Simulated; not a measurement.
# Liquid Li2CO3 at 1100 K (120 atoms): cheaper and dearer calculations compared, part 3 of 3

Aim: see how far forces, energy, pressure and gap of liquid Li2CO3 at 1100 K (120 atoms) move when the settings change, and what each change costs. A setting counts as converged where the r.m.s. difference of forces stays under 1 % of the r.m.s. force.

Kohn-Sham DFT, PBE, PAW (set soft_2), plane waves.

The cell: 20 C, 60 O and 40 Li. The starting topology of bonds comes from the classical model. Only the Γ point is sampled, in a cell whose shortest periodic width is 11 Å.

So far. Step 7 (Accuracy high): Forces differ from the reference by 0.012 meV/Å r.m.s., 5.0e-4 % of their size, well within a tolerance of 1 %. Step 8 (Cutoff 250 eV): Forces differ from the reference by 247 meV/Å r.m.s., 11 % of their size, far over a tolerance of 1 %; the energy by +1109 meV/atom, the pressure by -0.10 GPa and the gap by -0.036 eV. The setting is coarser than the default on purpose.

## 9. A run with a doubtful setting

The input is spoilt on purpose; the run shows how that looks.

This step: Kohn-Sham DFT, b3-lyp, PAW (set soft_2), plane waves.

input.yaml reads:

```yaml
crystal:
  lattice:
    - [11.10465, 0.0, 0.0]
    - [0.0, 11.10465, 0.0]
    - [0.0, 0.0, 11.10465]
  atoms:
    [... the 120 atom lines of step 2 ...]
kpoints:
  mp_grid: { grid: [1, 1, 1] }
hamiltonian:
  xc: b3-lyp
scf:
  occupations: { method: fixed }
  max_iter: 100
output:
  forces: true
```

Launch:

```sh
dft run input.yaml --threads 4 --pin off --max-ram 8192MiB --backend cpu --events-out ev --progress --plain --runs-dir out
```

Numbers of over 12 decimals in the logs are rounded to 6 here.

Output:

```text
Error: YAML parse error: error: line 130 column 7: hamiltonian.xc: unknown variant `b3-lyp`, expected one of `lda`, `lda-pw`, `pw92`, `pbe`, `pbesol`, `rpbe`, `revpbe`, `blyp`, `pbe0`, `revpbe0`, `b3lyp`, `b3lyp5`, `hse06`, `wpbeh`, `hiss`, `lc_wpbe`, `cam_b3lyp`, `hf`, `r2scan`, `r2scanh`, `r2scan0`, `r2scan50`
   --> <input>:130:7
    |
128 |   mp_grid: { grid: [1, 1, 1] }
129 | hamiltonian:
130 |   xc: b3-lyp
    |       ^ hamiltonian.xc: unknown variant `b3-lyp`, expected one of `lda`, `lda-pw`, `pw92`, `pbe`, `pbesol`, `rpbe`, `revpbe`, `blyp`, `pbe0`, `revpbe0`, `b3lyp`, `b3lyp5`, `hse06`, `wpbeh`, `hiss`, `lc_wpbe`, `cam_b3lyp`, `hf`, `r2scan`, `r2scanh`, `r2scan0`, `r2scan50`
131 | scf:
132 |   occupations: { method: fixed }
    |
```

Run time: 0.03 s. Hardware: 4 threads of Arm Neoverse V1, shared host; peak memory 0.021 GiB.

The run ended with an error.

The program's message: “Error: YAML parse error: error: line 130 column 7: hamiltonian.xc: unknown variant `b3-lyp`, expected one of `lda`, `lda-pw`, `pw92`, `pbe`, `pbesol`, `rpbe`, `revpbe`, `blyp`, `pbe0`, `revpbe0`, `b3l …”

The fault in the input: an unknown functional (hamiltonian.xc = "b3-lyp"). The fix is to type the functional by a name that the program lists.

## 10. Other settings

Changed here: basis.ecutwfc = "33.1 Ry", scf.convergence.dr2_threshold = 1e-09, scf.occupations.method = "cold" and scf.occupations.width = 0.3.

This step: Kohn-Sham DFT, PBE, PAW (set soft_2), plane waves.

input.yaml, the sections that differ from step 9:

```yaml
hamiltonian:
  xc: pbe
scf:
  occupations: { method: cold, width: 0.3 }
  convergence: { dr2_threshold: 1.0e-09 }
output:
  forces: true
  stress: true
  populations: true
  dos:
    method: { smearing: { sigma: 0.15 } }
    de: 0.1
    projected: { site_lists: { C: [C], Li: [Li], O: [O] } }
  eigenvalues: true
basis:
  ecutwfc: "33.1 Ry"
# crystal, kpoints: as in step 9
```

Output:

```text
[...]
Crystal: 120 atoms, lattice volume = 1369.350 Å³
Basis set: ecut = 450.348442 eV, 29711 PW (Γ), exchange–correlation on 160×160×160 points (8 copies of the dense FFT grid, shifted against one another)
Bands: 400, of which v1, the nominal top of the filled ones, is band 280 counted from 1 (279 counted from 0)
Symmetry: 1 space group operations
[...]
k-points: 1
[...]
SCF iter   1: F=—  HF=-47297.476194 eV  |F-HF|=—  |Δ(HF+E_count)|=         —  Δρ=3.17e-3  dr2=1.78e-1  ethr=1.77e-3  ⟨swp⟩=7.0  Hψ=1796  notcnv=0
[...]
SCF iter  13: F=-47297.461871 eV  HF=-47297.461871 eV  |F-HF|=5.82e-11  |Δ(HF+E_count)|=  5.31e-10  S|Δr|=    0.00e0  Δρ=1.17e-7  dr2=1.62e-10  ethr=1.00e-12  ⟨swp⟩=4.0  Hψ=1097  notcnv=0
SCF 1 converged in 13 iterations: F = -47297.461871 eV  dr2 = 1.62e-10
[...]
SCF converged after 13 iterations
[...]
Free energy (F): -47297.461871 eV
F+E_penalty+E_count: -47297.461871 eV  (lagrangian_ev)
[...]
Internal energy: -47297.461871 eV  (E = F + TS)
E sigma→0 (E₀):  -47297.461871 eV
Fermi energy:    4.219226 eV
Step filling:    the computed levels leave a gap of 2.9487 eV = 9.8 smearing widths at the electron count; against every level under it full and every level over it empty, smearing changes F+E_penalty+E_count by +6.46e-12 meV and its σ→0 estimate by -3.94e-9 meV
[...]
--- Forces (eV/Å), atoms counted from 1 ---
  atom   1  C      0.08202627     0.37812864    -1.20204944
  atom   2  O      4.97556539     0.61067135    -3.54780682
  atom   3  O     -4.97557790     2.25538574     2.89513796
  atom   4  O      0.12145876    -2.32131584     0.99403095
  atom   5  C      4.07071474    -1.90907152     1.65540624
  atom   6  O     -1.73107599     1.73368452    -1.09992528
  atom   7  O     -1.02352694     0.81593976     0.12115152
  atom   8  O     -1.29408415    -0.00628212    -0.61319866
  atom   9  C     -3.76955917     1.52661183     7.93447835
  atom  10  O      1.95353380     4.36242372    -2.37837948
  atom  11  O      1.05625699    -6.35749999    -1.39584296
  atom  12  O      0.57344559     0.45549401    -2.66689771
  atom  13  C      1.69210903    -2.37742430    -1.44569724
  atom  14  O     -1.77472452     2.01655328    -2.55452167
[...]
atom 119  Li    -0.95333237    -0.05986050    -0.24705452
  atom 120  Li    -0.46408345    -0.74532743    -0.68867976
  max |Σ_I F_I| component: 4.05e-5 eV/Å
--- Stress (GPa, compression-positive) ---
        5.568560      -1.484599      -0.683551
       -1.484601       9.103088      -0.483013
       -0.683549      -0.483015       7.083276
  P = ⅓ Tr σ = 7.2516 GPa (72.516 kbar)
--- Band table (eV) ---
[...]
--- Löwdin populations: 120 sites ---
  site symbol       q [e]
     0      C      3.3827
     1      O      6.6892
     2      O      6.6522
[...]
119     Li      2.2245
  spilling = 0.010242 (of n_electrons = 560.000000)
```

It took 35 s on 4 threads; peak memory 2 GiB; 2.3 min of CPU time.

Forces differ from the reference by 1.2 meV/Å r.m.s., 0.052 % of their size, well within a tolerance of 1 %; the energy by -2.4 meV/atom.

## 11. The ladder side by side

Differences are against the plane-wave reference (Kohn-Sham DFT, PBE, PAW (set soft_2), plane waves), whose r.m.s. force component is 2.26 eV/Å. Energies are set beside the reference only for runs with its functional, potentials and electron count. The program adds a Pulay correction for the finite basis to its stress, so pressure follows the cutoff otherwise than in a code without one. Times are for 4 threads of Arm Neoverse V1, shared host. The reference's time includes ELF and grids, which some other runs skip.

```csv
run,"Δ force, r.m.s. (meV/Å)",share of r.m.s. force (%),Δ energy (meV/atom),Δ pressure (GPa),Δ gap (eV),cycles,time,host memory (GiB)
reference,-,-,-,-,-,10,39 s,1.8
support functions low,5.76,0.255,-4.79,-0.0274,0.0019,13,3.9 min,3.0
functional PBEsol,112,4.93,-,-2.02,-0.0526,11,52 s,1.8
support functions medium,5.67,0.250,-4.80,-0.0364,0.0012,15,6.7 min,4.5
functional HSE06,421,18.6,-,-3.86,1.75,18,9.4 min,4.5
accuracy high,0.012,5.0e-4,0,0,0,12,32 s,2.0
cutoff 250 eV,247,10.9,1109,-0.104,-0.0362,11,16 s,1.0
"basis.ecutwfc = "33.1 Ry", scf.convergence.dr2_threshold = 1e-09, scf.occupations.method = "cold" and scf.occupations.width = 0.3",1.18,0.0523,-2.41,-0.0092,4.0e-4,13,35 s,2.0
```

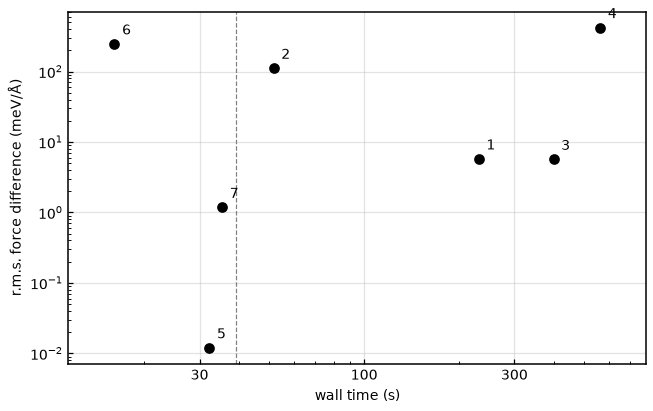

Force difference from the reference against wall time; the dashed line marks the reference's time. Points: 1 support functions low; 2 functional PBEsol; 3 support functions medium; 4 functional HSE06; 5 accuracy high; 6 cutoff 250 eV; 7 basis.ecutwfc = "33.1 Ry", scf.convergence.dr2_threshold = 1e-09, scf.occupations.method = "cold" and scf.occupations.width = 0.3.

## 12. What the reference run shows

The comparisons rest on this run, so its electronic structure is set out here.

Length of the force by element:

```csv
element,coordination,atoms,mean length of the force (eV/Å),spread,least,most
C,all,20,4.52,1.99,1.06,8.92
Li,all,40,0.632,0.248,0.144,1.25
O,all,60,4.00,2.51,0.111,9.93
```

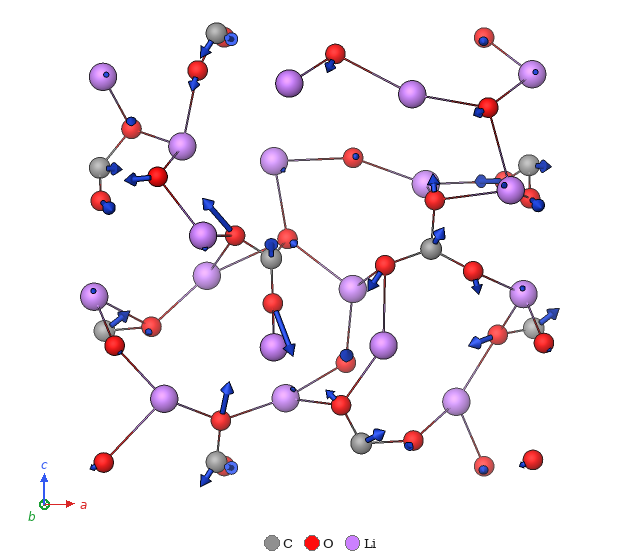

Forces as arrows; the longest in the cell is 9.93 eV/Å. Drawn is a slice 4 Å thick, seen along the normal of the ac plane. Bonds to atoms that aren't drawn are left out.

Intrinsic-atomic-orbital charges by element:

```csv
element,coordination,atoms,mean charge (e),spread,least,most
C,all,20,0.603,0.0262,0.560,0.658
Li,all,40,0.778,0.0191,0.743,0.832
O,all,60,-0.720,0.0423,-0.799,-0.606
```

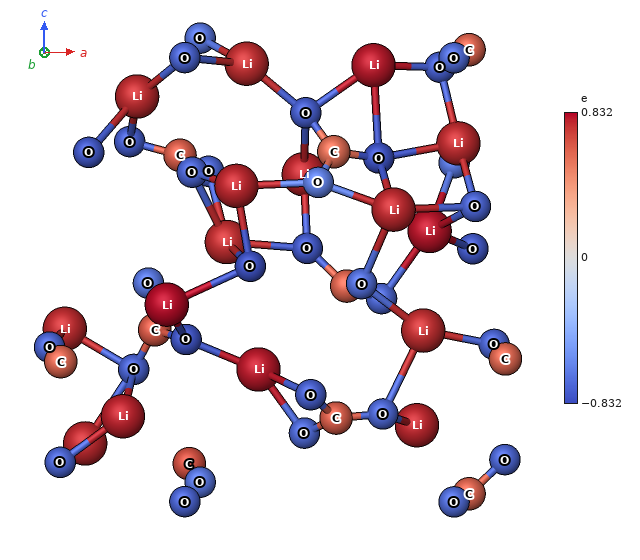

Atoms coloured by intrinsic-atomic-orbital charge. Drawn is a slice 4 Å thick, seen along the normal of the ac plane. Bonds to atoms that aren't drawn are left out.

States in the cell by windows of 1 eV, zero at the Fermi level; the larger projections on atomic orbitals stand beside the total:

```csv
from (eV),to (eV),total,O p,C p,Li s,O s
-10,-9,1.5,0.8,0.0,0.1,0.4
-9,-8,35.5,20.2,1.2,1.7,9.0
-8,-7,46.9,28.9,10.7,1.0,5.2
-7,-6,73.9,47.7,14.7,1.0,9.3
-6,-5,2.2,1.5,0.3,0.0,0.3
-5,-4,0.5,0.4,0.0,0.0,0.0
-4,-3,48.6,45.8,0.2,1.5,0.2
-3,-2,88.0,84.6,0.3,1.4,0.4
-2,-1,32.7,31.7,0.1,0.2,0.1
-1,0,29.0,28.4,0.0,0.1,0.1
0,1,1.2,1.2,0.0,0.0,0.0
1,2,0.0,0.0,0.0,0.0,0.0
2,3,1.6,0.3,0.3,0.6,0.2
3,4,10.3,2.9,3.0,2.6,0.5
4,5,27.1,7.1,7.9,7.0,1.1
```

With fixed occupations the program's Fermi level is the highest filled level; weight inside the gap is the broadening of levels at its edges.

Between -26 and -10 eV lie 120 more states.

The stored curve holds about 480 of the 560 electrons; the rest, give or take the few that broadening carries across the Fermi level, lie in deeper levels below its range.

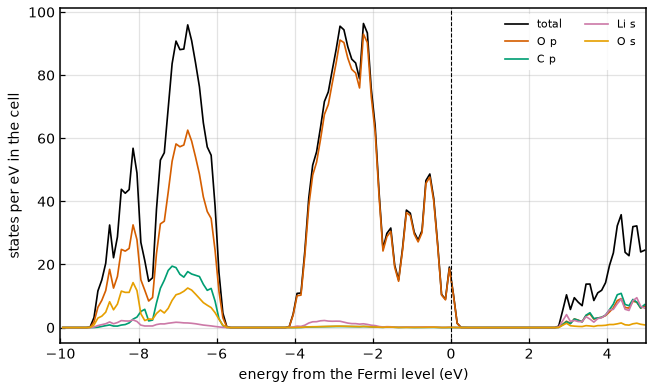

Total and projected density of states, with the broadening of the input.

The levels nearest the highest filled one (over half full), pooled over k-points and spins:

```csv
level less the highest filled one (eV),occupation
-0.465,2
-0.437,2
-0.384,2
-0.303,2
-0.0591,2
0,2
2.95,0
3.20,0
3.44,0
3.57,0
3.78,0
3.95,0
```

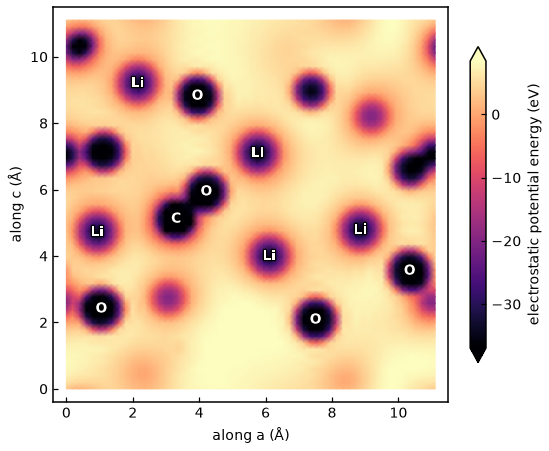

Electrostatic potential energy in the ac plane at fractional y = 0.450, with atoms of O and C and Li within 0.2 Å of it. With pseudopotentials it is smooth inside the atoms' cores, unlike the true potential. The map starts off the cell's origin, so that atoms lie inside it.

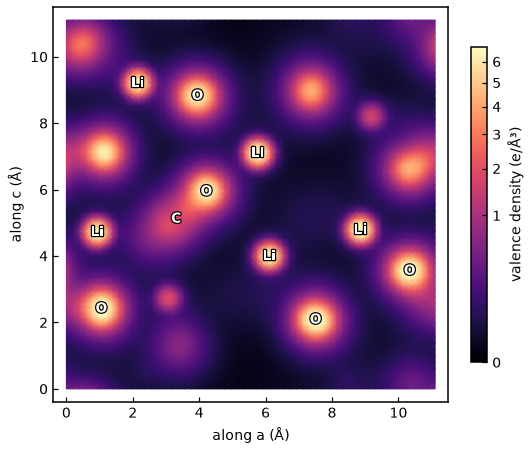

Valence density in the ac plane at fractional y = 0.450, with atoms of O and C and Li within 0.2 Å of it. It is the smooth field of the valence electrons, not physical close to the nuclei. The map starts off the cell's origin, so that atoms lie inside it. The colour scale is stretched toward low values.

Mean intrinsic-atomic-orbital charges: C +0.60, Li +0.78, O -0.72 e.

## 13. Structure statistics

Bonds and neighbours are counted at the geometry of the runs.

Density 1.79 g/cm³, 11.41 Å³ an atom.

Pair distribution functions g(r), in bins of 0.2 Å:

```csv
r (Å),total,O-O,O-Li,O-C,Li-Li,Li-C,C-C
1.10,0.11,0.00,0.00,0.66,0.00,0.00,0.00
1.30,2.72,0.00,0.00,16.32,0.00,0.00,0.00
1.50,0.00,0.00,0.00,0.00,0.00,0.00,0.00
1.70,0.00,0.00,0.00,0.00,0.00,0.00,0.00
1.90,0.90,0.15,2.58,0.00,0.00,0.00,0.00
2.10,1.55,2.27,2.87,0.00,0.00,0.29,0.00
2.30,1.35,1.42,2.08,0.00,0.24,2.52,0.00
2.50,0.63,0.05,1.15,0.00,0.31,1.80,0.00
2.70,0.64,0.25,0.63,0.00,0.84,2.44,0.00
2.90,0.70,0.75,0.49,0.26,0.97,1.81,0.00
3.10,1.14,1.57,0.66,0.56,1.42,2.46,0.00
3.30,0.95,1.35,0.73,0.58,1.60,0.82,0.24
3.50,1.15,1.09,1.28,1.07,1.67,0.66,0.45
3.70,1.00,0.77,1.05,1.58,0.95,0.50,1.20
3.90,1.16,1.09,1.09,1.61,1.52,0.49,1.08
4.10,0.97,0.91,0.95,1.29,1.01,0.69,0.96
4.30,0.95,0.85,0.92,1.36,0.78,0.71,1.60
4.50,1.06,1.10,0.84,1.48,0.98,0.57,3.08
4.70,1.03,1.19,1.01,1.16,0.71,0.58,2.26
4.90,0.95,1.02,1.05,0.74,0.79,0.83,1.69
5.10,1.08,1.37,1.00,0.84,0.94,1.28,0.84
5.30,1.13,1.21,1.03,1.25,1.09,1.19,1.06
5.50,1.00,0.89,1.00,1.00,1.12,1.17,0.64
```

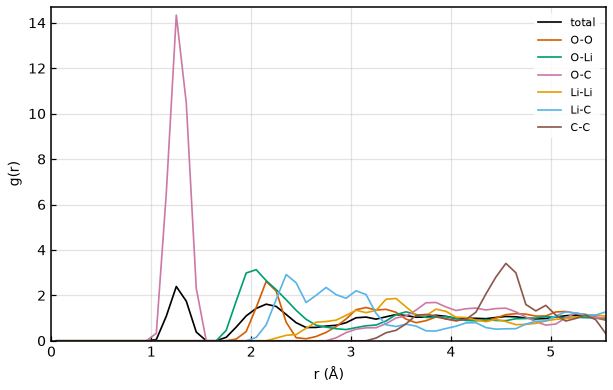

Pair distribution functions, lightly smoothed.

Bonds by pair of elements; cutoffs follow the first minimum of g(r), held within bounds set by covalent radii, and pairs that aren't listed don't count as bonded:

```csv
pair A-B,cutoff (Å),bonds,mean length (Å),spread (Å),shortest (Å),B about A,A about B
O-Li,2.58,175,2.17,0.199,1.81,2.92,4.38
O-C,1.73,60,1.27,0.046,1.19,1,3
```

The cutoff for O-Li falls short of the minimum of g(r), so counts run low and odd coordinations can be artefacts.

How many atoms have how many bonded neighbours:

```csv
element,mean,2,3,4,5,6
C,3,0,20,0,0,0
Li,4.38,1,5,15,16,3
O,3.92,2,15,30,12,1
```

First main peaks of g(r), for some of the pairs, lie near 2.2 Å (O-O), 2.0 Å (O-Li) and 1.3 Å (O-C).

A closer look about O54, which bears the longest force: 10 atoms, nearest first, numbered in the order of the input, with positions taken from that point.

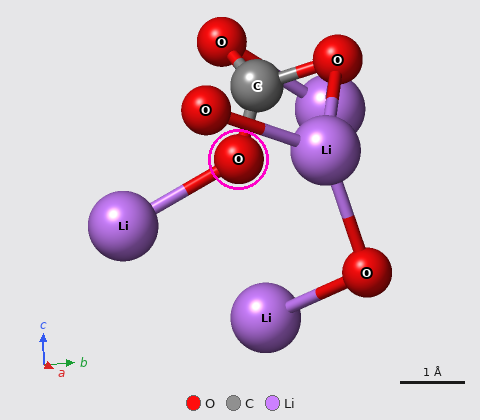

The atoms of the table, within 3.2 Å (arrows a, b, c point along x, y, z); some may hide others; the central atom is ringed.

```csv
atom,x,y,z,distance (Å),bonds,intrinsic-atomic-orbital charge (e),Fx,Fy,Fz (eV/Å)
O54,0.00,0.00,0.00,0.00,5,-0.66,3.25,-3.16,-8.83
C53,-0.02,0.33,1.14,1.18,3,0.59,0.52,7.10,2.36
O56,-0.98,-0.03,1.76,2.02,3,-0.69,-5.85,-4.04,6.80
Li97,-0.10,-1.86,-0.97,2.10,4,0.77,0.18,0.23,0.42
O55,0.49,1.53,1.54,2.22,5,-0.79,0.90,-1.56,-0.63
Li83,2.14,0.99,0.27,2.37,5,0.75,-0.37,0.09,0.25
Li85,-1.58,1.77,0.57,2.44,5,0.81,-0.10,0.02,-0.38
Li106,0.35,0.28,-2.48,2.52,4,0.77,0.52,0.40,0.56
O74,2.00,1.61,-1.69,3.08,4,-0.74,-0.13,-4.24,2.11
O70,2.83,-1.02,1.06,3.19,4,-0.74,-2.57,0.72,-4.00
```

The column of bonds counts only the pairs O-Li within 2.58 Å, O-C within 1.73 Å; other neighbours, such as metal atoms beside each other in a compound, aren't counted, and periodic images can show an atom twice.

## 14. What came out

```json
{"free energy per atom": "-394.1431 eV/atom", "pressure": "7.261 GPa", "r.m.s. force component": "2.263 eV/Å", "gap (highest filled to lowest empty level)": "2.948 eV", "wall time of the 8 DFT runs": "23 min"}
```

What this shows: Tightening the reference moves its forces by 5.0e-4 % with the preset high at the same cutoff, within the tolerance. No finished run tests a higher cutoff or a denser k-mesh on its own, so convergence there is open. Of the other numerical variants, basis.ecutwfc = "33.1 Ry", scf.convergence.dr2_threshold = 1e-09, scf.occupations.method = "cold" and scf.occupations.width = 0.3 (0.052 %), support functions medium (0.25 %) and support functions low (0.25 %) stay within 1 % of the reference; cutoff 250 eV (11 %) lies over 1 %. Among the changes of functional, dispersion, potentials or spin set against this reference, functional HSE06 moves the forces most, by 421 meV/Å r.m.s. (19 %). At 120 atoms the fastest of the runs at a preset level, support functions low, takes roughly 5.9 times the time of plane waves (whose run also made extra analyses, so the like-for-like ratio is larger), in 13 SCF cycles against 10. Differences between support functions and plane waves include what basis error the plane-wave run still has. The gap changes by +1.75 eV with HSE06.

Between filled and empty levels lie 2.95 eV (at Γ alone); a semilocal functional tends to put such gaps too low. In a disordered cell it changes from sample to sample and from frame to frame.

**Limits.** The force components of 2.3 eV/Å r.m.s. come partly from thermal motion and partly from the difference between the classical potential and DFT. The stress is far from hydrostatic: its diagonal is 5.6, 9.1, 7.1 GPa, compression counted positive. The pressure of 7.3 GPa is that of one thermal frame, in which the classical model's bond lengths enter as well as the volume, without the kinetic term.

[Logs are printed without paths, hosts, clocks, repeated set-up lines and the standing remarks that a program may print on its own settings, such as how far it seeks lower states.]

[Hosts, paths, dates, database ids (printed as entryN), source tags and the programs' standing remarks are cut or masked in the printed files.]
